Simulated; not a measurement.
**Molecular dynamics, with input and output: TaH$_{3}$BrClO$_{2}$F$_{2}$ (part 1 of 3)**

The run: molecular dynamics of TaH$_{3}$BrClO$_{2}$F$_{2}$. Method and program: RHF/def2-SVP.

It belongs to a series of runs on one base structure; here: dynamics from the highest image of the converged band.

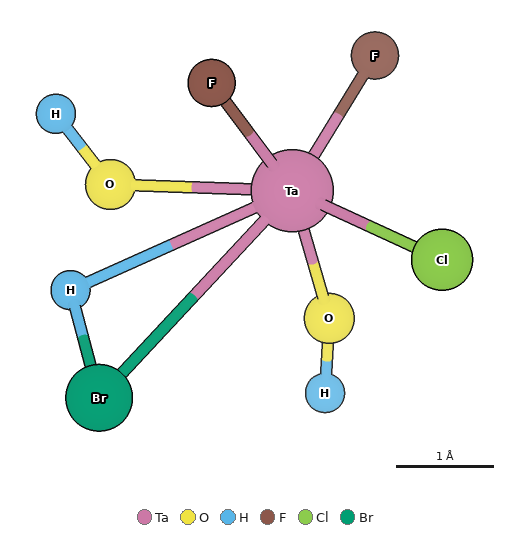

The structure as given in the input (ball-and-stick view, seen at a tilt). Sticks mark near contacts.

## Key numbers

- outcome: finished
- mean temperature over the second half: 467 K
- trajectory: 101 steps, 50.5 fs
- ensemble: nve
- temperature in the input: 100.0 K
- time step: 0.5 fs
- potential energy (last step): −93558.4074 eV
- mean-field energy (last step): −93558.4074 eV
- largest force (length of the vector) (last step): 2.997 eV/Å
- hardware: 4 threads of AMD EPYC (Zen 3), 32 GiB of memory available, shared host
- wall time: 10 min (CPU time 38 min)
- peak memory: 0.52 GiB

So short a trajectory is not equilibrated.

## The input
```yaml
crystal:
  periodic: [false, false, false]
  atoms:
    - { symbol: Ta, position_ang: [-0.099804, 0.016249, -0.046653] }
    - { symbol: O, position_ang: [1.924889, -0.190552, -0.203726] }
    - { symbol: H, position_ang: [2.427384, -0.333095, 0.591233] }
    - { symbol: F, position_ang: [0.390435, 0.496159, 1.717582] }
    - { symbol: O, position_ang: [-0.174981, -0.200096, -1.8825] }
    - { symbol: H, position_ang: [-0.010945, -0.124833, -2.807987] }
    - { symbol: Cl, position_ang: [-2.039078, 1.293954, 0.116899] }
    - { symbol: F, position_ang: [-0.653397, -1.6744, 0.432115] }
    - { symbol: Br, position_ang: [1.489872, 2.53574, -0.86248] }
    - { symbol: H, position_ang: [2.104225, 1.091473, -0.598784] }
basis:
  gaussian: { orbitals: def2-SVP }
hamiltonian:
  xc: hf
md:
  timestep: 0.5
  n_steps: 101
  ensemble: nve
  temperature: 100.0
  initial_velocities: maxwell_boltzmann
  seed: 6484
```

Command:
```bash
dft run input.yaml --threads 4 --pin off --max-ram 5120MiB --backend cpu --events-out ev --progress --plain --runs-dir out
```

## The program's output
```
Engine: dft, x86_64-unknown-linux-gnu
Functional definition: HF
  exchange = exact_x
  correlation = 0
1567 factors; integrals over basis functions are off by at most 3.6e-4 eV
mean field evaluation 1: about -93549.7189 eV, gradient 6.4e1 eV
mean field evaluation 2: about -93549.8926 eV, gradient 6.5e1 eV
mean field evaluation 4: about -93557.6791 eV, gradient 4.0e0 eV
mean field evaluation 8: about -93557.7529 eV, gradient 4.1e-1 eV
mean field -93557.75395392 eV, -3438.1840420832 hartree, gradient 1.4e-5 eV, S^2 0.000000; 0 other end points of the search recorded, 0 dependent functions left out
the calculation of the forces begins
reference -93557.75395392 eV, -3438.1840420832 hartree; 51, 51 occupied and 102, 102 virtual orbitals, 1567 factors
md step     0: t =     0.00 fs  T =   100.0 K  F+E_penalty+E_count = -93557.75395392 eV  E_kin = 0.103408 eV  conserved = -93557.65054592 eV  (38 SCF iters)
these checks for a lower state are left out or cut short: starts, cluster_reference, orbital_swaps, neighbouring_geometries, increment
1567 factors; integrals over basis functions are off by at most 3.6e-4 eV
mean field evaluation 16: about -93557.4294 eV, gradient 2.4e0 eV
mean field -93557.75067887 eV, -3438.1839217274 hartree, gradient 1.6e-5 eV, S^2 0.000000; 0 other end points of the search recorded, 0 dependent functions left out
the calculation of the forces begins
reference -93557.75067887 eV, -3438.1839217274 hartree; 51, 51 occupied and 102, 102 virtual orbitals, 1567 factors
md step     1: t =     0.50 fs  T =    97.0 K  F+E_penalty+E_count = -93557.75067887 eV  E_kin = 0.100268 eV  conserved = -93557.65041043 eV  (42 SCF iters)
[... from here on the SCF iterations and repeated set-up lines of each step are left out, up to the last step ...]
md step     2: t =     1.00 fs  T =    89.6 K  F+E_penalty+E_count = -93557.74274834 eV  E_kin = 0.092642 eV  conserved = -93557.65010619 eV  (42 SCF iters)
md step     3: t =     1.50 fs  T =    82.2 K  F+E_penalty+E_count = -93557.73483461 eV  E_kin = 0.085025 eV  conserved = -93557.64980959 eV  (42 SCF iters)
md step     4: t =     2.00 fs  T =    79.1 K  F+E_penalty+E_count = -93557.73151542 eV  E_kin = 0.081831 eV  conserved = -93557.64968411 eV  (42 SCF iters)
md step     5: t =     2.50 fs  T =    82.1 K  F+E_penalty+E_count = -93557.73473373 eV  E_kin = 0.084939 eV  conserved = -93557.64979462 eV  (42 SCF iters)
md step     6: t =     3.00 fs  T =    89.7 K  F+E_penalty+E_count = -93557.74278569 eV  E_kin = 0.092711 eV  conserved = -93557.65007470 eV  (42 SCF iters)
md step     7: t =     3.50 fs  T =    97.7 K  F+E_penalty+E_count = -93557.75134488 eV  E_kin = 0.100980 eV  conserved = -93557.65036499 eV  (42 SCF iters)
md step     8: t =     4.00 fs  T =   102.0 K  F+E_penalty+E_count = -93557.75594480 eV  E_kin = 0.105450 eV  conserved = -93557.65049459 eV  (41 SCF iters)
md step     9: t =     4.50 fs  T =   100.8 K  F+E_penalty+E_count = -93557.75463048 eV  E_kin = 0.104260 eV  conserved = -93557.65037031 eV  (41 SCF iters)
md step    10: t =     5.00 fs  T =    96.1 K  F+E_penalty+E_count = -93557.74937287 eV  E_kin = 0.099333 eV  conserved = -93557.65004011 eV  (41 SCF iters)
md step    11: t =     5.50 fs  T =    92.4 K  F+E_penalty+E_count = -93557.74527938 eV  E_kin = 0.095591 eV  conserved = -93557.64968846 eV  (42 SCF iters)
md step    12: t =     6.00 fs  T =    95.0 K  F+E_penalty+E_count = -93557.74773843 eV  E_kin = 0.098207 eV  conserved = -93557.64953124 eV  (42 SCF iters)
md step    13: t =     6.50 fs  T =   105.9 K  F+E_penalty+E_count = -93557.75917480 eV  E_kin = 0.109523 eV  conserved = -93557.64965190 eV  (42 SCF iters)
md step    14: t =     7.00 fs  T =   123.6 K  F+E_penalty+E_count = -93557.77779914 eV  E_kin = 0.127863 eV  conserved = -93557.64993628 eV  (41 SCF iters)
md step    15: t =     7.50 fs  T =   144.2 K  F+E_penalty+E_count = -93557.79931585 eV  E_kin = 0.149145 eV  conserved = -93557.65017052 eV  (41 SCF iters)
md step    16: t =     8.00 fs  T =   164.4 K  F+E_penalty+E_count = -93557.82017221 eV  E_kin = 0.169969 eV  conserved = -93557.65020328 eV  (41 SCF iters)
md step    17: t =     8.50 fs  T =   183.6 K  F+E_penalty+E_count = -93557.83994355 eV  E_kin = 0.189908 eV  conserved = -93557.65003530 eV  (41 SCF iters)
md step    18: t =     9.00 fs  T =   204.6 K  F+E_penalty+E_count = -93557.86141503 eV  E_kin = 0.211598 eV  conserved = -93557.64981745 eV  (41 SCF iters)
md step    19: t =     9.50 fs  T =   230.7 K  F+E_penalty+E_count = -93557.88834812 eV  E_kin = 0.238554 eV  conserved = -93557.64979456 eV  (41 SCF iters)
md step    20: t =    10.00 fs  T =   262.7 K  F+E_penalty+E_count = -93557.92182930 eV  E_kin = 0.271613 eV  conserved = -93557.65021586 eV  (41 SCF iters)
md step    21: t =    10.50 fs  T =   295.4 K  F+E_penalty+E_count = -93557.95667379 eV  E_kin = 0.305471 eV  conserved = -93557.65120303 eV  (41 SCF iters)
md step    22: t =    11.00 fs  T =   316.7 K  F+E_penalty+E_count = -93557.98000323 eV  E_kin = 0.327444 eV  conserved = -93557.65255878 eV  (41 SCF iters)
md step    23: t =    11.50 fs  T =   310.6 K  F+E_penalty+E_count = -93557.97479361 eV  E_kin = 0.321214 eV  conserved = -93557.65357950 eV  (41 SCF iters)
md step    24: t =    12.00 fs  T =   268.4 K  F+E_penalty+E_count = -93557.93070042 eV  E_kin = 0.277536 eV  conserved = -93557.65316449 eV  (41 SCF iters)
md step    25: t =    12.50 fs  T =   201.8 K  F+E_penalty+E_count = -93557.85943797 eV  E_kin = 0.208673 eV  conserved = -93557.65076455 eV  (41 SCF iters)
md step    26: t =    13.00 fs  T =   147.5 K  F+E_penalty+E_count = -93557.80034306 eV  E_kin = 0.152536 eV  conserved = -93557.64780657 eV  (41 SCF iters)
md step    27: t =    13.50 fs  T =   145.9 K  F+E_penalty+E_count = -93557.79791727 eV  E_kin = 0.150825 eV  conserved = -93557.64709208 eV  (40 SCF iters)
md step    28: t =    14.00 fs  T =   206.1 K  F+E_penalty+E_count = -93557.86256931 eV  E_kin = 0.213142 eV  conserved = -93557.64942717 eV  (41 SCF iters)
md step    29: t =    14.50 fs  T =   297.0 K  F+E_penalty+E_count = -93557.95964086 eV  E_kin = 0.307092 eV  conserved = -93557.65254897 eV  (41 SCF iters)
md step    30: t =    15.00 fs  T =   373.6 K  F+E_penalty+E_count = -93558.04056502 eV  E_kin = 0.386375 eV  conserved = -93557.65419017 eV  (41 SCF iters)
md step    31: t =    15.50 fs  T =   408.4 K  F+E_penalty+E_count = -93558.07635459 eV  E_kin = 0.422312 eV  conserved = -93557.65404250 eV  (41 SCF iters)
md step    32: t =    16.00 fs  T =   398.2 K  F+E_penalty+E_count = -93558.06472423 eV  E_kin = 0.411808 eV  conserved = -93557.65291608 eV  (41 SCF iters)
md step    33: t =    16.50 fs  T =   356.0 K  F+E_penalty+E_count = -93558.01975414 eV  E_kin = 0.368178 eV  conserved = -93557.65157643 eV  (41 SCF iters)
md step    34: t =    17.00 fs  T =   299.8 K  F+E_penalty+E_count = -93557.96046160 eV  E_kin = 0.310035 eV  conserved = -93557.65042678 eV  (41 SCF iters)
md step    35: t =    17.50 fs  T =   246.1 K  F+E_penalty+E_count = -93557.90406808 eV  E_kin = 0.254446 eV  conserved = -93557.64962166 eV  (41 SCF iters)
md step    36: t =    18.00 fs  T =   206.8 K  F+E_penalty+E_count = -93557.86301844 eV  E_kin = 0.213823 eV  conserved = -93557.64919578 eV  (42 SCF iters)
md step    37: t =    18.50 fs  T =   188.5 K  F+E_penalty+E_count = -93557.84405911 eV  E_kin = 0.194953 eV  conserved = -93557.64910584 eV  (41 SCF iters)
md step    38: t =    19.00 fs  T =   192.9 K  F+E_penalty+E_count = -93557.84872836 eV  E_kin = 0.199489 eV  conserved = -93557.64923966 eV  (41 SCF iters)
md step    39: t =    19.50 fs  T =   218.1 K  F+E_penalty+E_count = -93557.87503398 eV  E_kin = 0.225577 eV  conserved = -93557.64945685 eV  (41 SCF iters)
md step    40: t =    20.00 fs  T =   261.0 K  F+E_penalty+E_count = -93557.91961708 eV  E_kin = 0.269935 eV  conserved = -93557.64968205 eV  (41 SCF iters)
md step    41: t =    20.50 fs  T =   318.1 K  F+E_penalty+E_count = -93557.97896739 eV  E_kin = 0.328957 eV  conserved = -93557.65000991 eV  (41 SCF iters)
md step    42: t =    21.00 fs  T =   384.3 K  F+E_penalty+E_count = -93558.04811642 eV  E_kin = 0.397370 eV  conserved = -93557.65074618 eV  (41 SCF iters)
md step    43: t =    21.50 fs  T =   448.9 K  F+E_penalty+E_count = -93558.11640649 eV  E_kin = 0.464164 eV  conserved = -93557.65224225 eV  (41 SCF iters)
md step    44: t =    22.00 fs  T =   491.9 K  F+E_penalty+E_count = -93558.16311257 eV  E_kin = 0.508702 eV  conserved = -93557.65441040 eV  (41 SCF iters)
md step    45: t =    22.50 fs  T =   487.6 K  F+E_penalty+E_count = -93558.16023726 eV  E_kin = 0.504179 eV  conserved = -93557.65605863 eV  (41 SCF iters)
md step    46: t =    23.00 fs  T =   422.0 K  F+E_penalty+E_count = -93558.09128999 eV  E_kin = 0.436332 eV  conserved = -93557.65495798 eV  (41 SCF iters)
md step    47: t =    23.50 fs  T =   320.8 K  F+E_penalty+E_count = -93557.98201466 eV  E_kin = 0.331728 eV  conserved = -93557.65028655 eV  (41 SCF iters)
md step    48: t =    24.00 fs  T =   251.8 K  F+E_penalty+E_count = -93557.90630617 eV  E_kin = 0.260346 eV  conserved = -93557.64595989 eV  (41 SCF iters)
md step    49: t =    24.50 fs  T =   271.1 K  F+E_penalty+E_count = -93557.92752236 eV  E_kin = 0.280370 eV  conserved = -93557.64715264 eV  (41 SCF iters)
md step    50: t =    25.00 fs  T =   364.0 K  F+E_penalty+E_count = -93558.02859014 eV  E_kin = 0.376357 eV  conserved = -93557.65223343 eV  (40 SCF iters)
md step    51: t =    25.50 fs  T =   462.2 K  F+E_penalty+E_count = -93558.13352751 eV  E_kin = 0.477933 eV  conserved = -93557.65559449 eV  (40 SCF iters)
md step    52: t =    26.00 fs  T =   512.4 K  F+E_penalty+E_count = -93558.18536620 eV  E_kin = 0.529880 eV  conserved = -93557.65548668 eV  (40 SCF iters)
md step    53: t =    26.50 fs  T =   505.8 K  F+E_penalty+E_count = -93558.17671854 eV  E_kin = 0.523025 eV  conserved = -93557.65369376 eV  (40 SCF iters)
md step    54: t =    27.00 fs  T =   460.8 K  F+E_penalty+E_count = -93558.12847987 eV  E_kin = 0.476524 eV  conserved = -93557.65195606 eV  (41 SCF iters)
md step    55: t =    27.50 fs  T =   400.0 K  F+E_penalty+E_count = -93558.06438765 eV  E_kin = 0.413596 eV  conserved = -93557.65079138 eV  (41 SCF iters)
md step    56: t =    28.00 fs  T =   340.1 K  F+E_penalty+E_count = -93558.00171929 eV  E_kin = 0.351716 eV  conserved = -93557.65000338 eV  (41 SCF iters)
md step    57: t =    28.50 fs  T =   293.5 K  F+E_penalty+E_count = -93557.95288295 eV  E_kin = 0.303553 eV  conserved = -93557.64933008 eV  (41 SCF iters)
md step    58: t =    29.00 fs  T =   270.6 K  F+E_penalty+E_count = -93557.92861021 eV  E_kin = 0.279859 eV  conserved = -93557.64875159 eV  (41 SCF iters)
md step    59: t =    29.50 fs  T =   279.9 K  F+E_penalty+E_count = -93557.93792644 eV  E_kin = 0.289441 eV  conserved = -93557.64848505 eV  (41 SCF iters)
md step    60: t =    30.00 fs  T =   324.9 K  F+E_penalty+E_count = -93557.98478832 eV  E_kin = 0.335971 eV  conserved = -93557.64881762 eV  (42 SCF iters)
md step    61: t =    30.50 fs  T =   400.2 K  F+E_penalty+E_count = -93558.06380957 eV  E_kin = 0.413852 eV  conserved = -93557.64995757 eV  (41 SCF iters)
md step    62: t =    31.00 fs  T =   488.8 K  F+E_penalty+E_count = -93558.15738800 eV  E_kin = 0.505414 eV  conserved = -93557.65197353 eV  (41 SCF iters)
md step    63: t =    31.50 fs  T =   561.7 K  F+E_penalty+E_count = -93558.23546058 eV  E_kin = 0.580812 eV  conserved = -93557.65464856 eV  (41 SCF iters)
md step    64: t =    32.00 fs  T =   583.5 K  F+E_penalty+E_count = -93558.26042548 eV  E_kin = 0.603423 eV  conserved = -93557.65700238 eV  (41 SCF iters)
md step    65: t =    32.50 fs  T =   528.9 K  F+E_penalty+E_count = -93558.20380839 eV  E_kin = 0.546931 eV  conserved = -93557.65687710 eV  (41 SCF iters)
md step    66: t =    33.00 fs  T =   411.5 K  F+E_penalty+E_count = -93558.07789314 eV  E_kin = 0.425490 eV  conserved = -93557.65240285 eV  (41 SCF iters)
md step    67: t =    33.50 fs  T =   300.8 K  F+E_penalty+E_count = -93557.95718311 eV  E_kin = 0.311028 eV  conserved = -93557.64615540 eV  (41 SCF iters)
md step    68: t =    34.00 fs  T =   280.5 K  F+E_penalty+E_count = -93557.93498363 eV  E_kin = 0.290031 eV  conserved = -93557.64495302 eV  (41 SCF iters)
md step    69: t =    34.50 fs  T =   366.1 K  F+E_penalty+E_count = -93558.02881244 eV  E_kin = 0.378599 eV  conserved = -93557.65021369 eV  (41 SCF iters)
md step    70: t =    35.00 fs  T =   489.0 K  F+E_penalty+E_count = -93558.16135111 eV  E_kin = 0.505659 eV  conserved = -93557.65569190 eV  (41 SCF iters)
md step    71: t =    35.50 fs  T =   568.7 K  F+E_penalty+E_count = -93558.24530118 eV  E_kin = 0.588126 eV  conserved = -93557.65717534 eV  (40 SCF iters)
md step    72: t =    36.00 fs  T =   573.2 K  F+E_penalty+E_count = -93558.24831775 eV  E_kin = 0.592783 eV  conserved = -93557.65553506 eV  (41 SCF iters)
md step    73: t =    36.50 fs  T =   516.8 K  F+E_penalty+E_count = -93558.18731336 eV  E_kin = 0.534393 eV  conserved = -93557.65292076 eV  (41 SCF iters)
md step    74: t =    37.00 fs  T =   432.9 K  F+E_penalty+E_count = -93558.09829401 eV  E_kin = 0.447688 eV  conserved = -93557.65060583 eV  (41 SCF iters)
md step    75: t =    37.50 fs  T =   354.5 K  F+E_penalty+E_count = -93558.01566592 eV  E_kin = 0.366614 eV  conserved = -93557.64905148 eV  (41 SCF iters)
md step    76: t =    38.00 fs  T =   304.8 K  F+E_penalty+E_count = -93557.96351081 eV  E_kin = 0.315195 eV  conserved = -93557.64831597 eV  (41 SCF iters)
md step    77: t =    38.50 fs  T =   295.3 K  F+E_penalty+E_count = -93557.95363632 eV  E_kin = 0.305375 eV  conserved = -93557.64826104 eV  (43 SCF iters)
md step    78: t =    39.00 fs  T =   327.3 K  F+E_penalty+E_count = -93557.98711790 eV  E_kin = 0.338412 eV  conserved = -93557.64870606 eV  (42 SCF iters)
md step    79: t =    39.50 fs  T =   393.8 K  F+E_penalty+E_count = -93558.05684629 eV  E_kin = 0.407257 eV  conserved = -93557.64958925 eV  (41 SCF iters)
md step    80: t =    40.00 fs  T =   481.2 K  F+E_penalty+E_count = -93558.14866408 eV  E_kin = 0.497633 eV  conserved = -93557.65103060 eV  (41 SCF iters)
md step    81: t =    40.50 fs  T =   567.7 K  F+E_penalty+E_count = -93558.24022990 eV  E_kin = 0.587047 eV  conserved = -93557.65318290 eV  (41 SCF iters)
md step    82: t =    41.00 fs  T =   623.0 K  F+E_penalty+E_count = -93558.30003359 eV  E_kin = 0.644256 eV  conserved = -93557.65577766 eV  (41 SCF iters)
md step    83: t =    41.50 fs  T =   615.1 K  F+E_penalty+E_count = -93558.29349420 eV  E_kin = 0.636093 eV  conserved = -93557.65740091 eV  (41 SCF iters)
md step    84: t =    42.00 fs  T =   532.1 K  F+E_penalty+E_count = -93558.20567821 eV  E_kin = 0.550199 eV  conserved = -93557.65547931 eV  (41 SCF iters)
md step    85: t =    42.50 fs  T =   413.1 K  F+E_penalty+E_count = -93558.07655863 eV  E_kin = 0.427230 eV  conserved = -93557.64932881 eV  (41 SCF iters)
md step    86: t =    43.00 fs  T =   346.2 K  F+E_penalty+E_count = -93558.00243972 eV  E_kin = 0.357957 eV  conserved = -93557.64448306 eV  (41 SCF iters)
md step    87: t =    43.50 fs  T =   392.8 K  F+E_penalty+E_count = -93558.05352024 eV  E_kin = 0.406236 eV  conserved = -93557.64728401 eV  (41 SCF iters)
md step    88: t =    44.00 fs  T =   517.4 K  F+E_penalty+E_count = -93558.18928995 eV  E_kin = 0.535059 eV  conserved = -93557.65423047 eV  (41 SCF iters)
md step    89: t =    44.50 fs  T =   626.0 K  F+E_penalty+E_count = -93558.30518354 eV  E_kin = 0.647327 eV  conserved = -93557.65785636 eV  (40 SCF iters)
md step    90: t =    45.00 fs  T =   658.4 K  F+E_penalty+E_count = -93558.33767115 eV  E_kin = 0.680870 eV  conserved = -93557.65680090 eV  (40 SCF iters)
md step    91: t =    45.50 fs  T =   617.4 K  F+E_penalty+E_count = -93558.29220498 eV  E_kin = 0.638393 eV  conserved = -93557.65381155 eV  (40 SCF iters)
md step    92: t =    46.00 fs  T =   538.6 K  F+E_penalty+E_count = -93558.20813221 eV  E_kin = 0.557005 eV  conserved = -93557.65112762 eV  (41 SCF iters)
md step    93: t =    46.50 fs  T =   459.5 K  F+E_penalty+E_count = -93558.12460309 eV  E_kin = 0.475163 eV  conserved = -93557.64943981 eV  (41 SCF iters)
md step    94: t =    47.00 fs  T =   405.3 K  F+E_penalty+E_count = -93558.06773468 eV  E_kin = 0.419135 eV  conserved = -93557.64859958 eV  (41 SCF iters)
md step    95: t =    47.50 fs  T =   389.5 K  F+E_penalty+E_count = -93558.05108633 eV  E_kin = 0.402764 eV  conserved = -93557.64832256 eV  (41 SCF iters)
md step    96: t =    48.00 fs  T =   416.5 K  F+E_penalty+E_count = -93558.07917510 eV  E_kin = 0.430666 eV  conserved = -93557.64850883 eV  (42 SCF iters)
md step    97: t =    48.50 fs  T =   483.1 K  F+E_penalty+E_count = -93558.14884021 eV  E_kin = 0.499550 eV  conserved = -93557.64928974 eV  (41 SCF iters)
md step    98: t =    49.00 fs  T =   576.9 K  F+E_penalty+E_count = -93558.24749470 eV  E_kin = 0.596562 eV  conserved = -93557.65093231 eV  (41 SCF iters)
md step    99: t =    49.50 fs  T =   673.3 K  F+E_penalty+E_count = -93558.34978766 eV  E_kin = 0.696200 eV  conserved = -93557.65358800 eV  (41 SCF iters)
md step   100: t =    50.00 fs  T =   735.1 K  F+E_penalty+E_count = -93558.41689843 eV  E_kin = 0.760198 eV  conserved = -93557.65670037 eV  (43 SCF iters)
these checks for a lower state are left out or cut short: starts, cluster_reference, orbital_swaps, neighbouring_geometries, increment
1567 factors; integrals over basis functions are off by at most 8.7e-4 eV
mean field -93558.40741619 eV, -3438.2080563786 hartree, gradient 1.5e-5 eV, S^2 0.000000; 0 other end points of the search recorded, 0 dependent functions left out
the calculation of the forces begins
reference -93558.40741619 eV, -3438.2080563786 hartree; 51, 51 occupied and 102, 102 virtual orbitals, 1567 factors
1567 factors; integrals over basis functions are off by at most 8.7e-4 eV
mean field -93558.40741619 eV, -3438.2080563786 hartree, gradient 1.5e-5 eV, S^2 0.000000; 1 other end points of the search recorded, 0 dependent functions left out
the calculation of the forces begins
reference -93558.40741619 eV, -3438.2080563786 hartree; 51, 51 occupied and 102, 102 virtual orbitals, 1567 factors
md step   101: t =    50.50 fs  T =   724.5 K  F+E_penalty+E_count = -93558.40741619 eV  E_kin = 0.749243 eV  conserved = -93557.65817362 eV  (42 SCF iters)
```
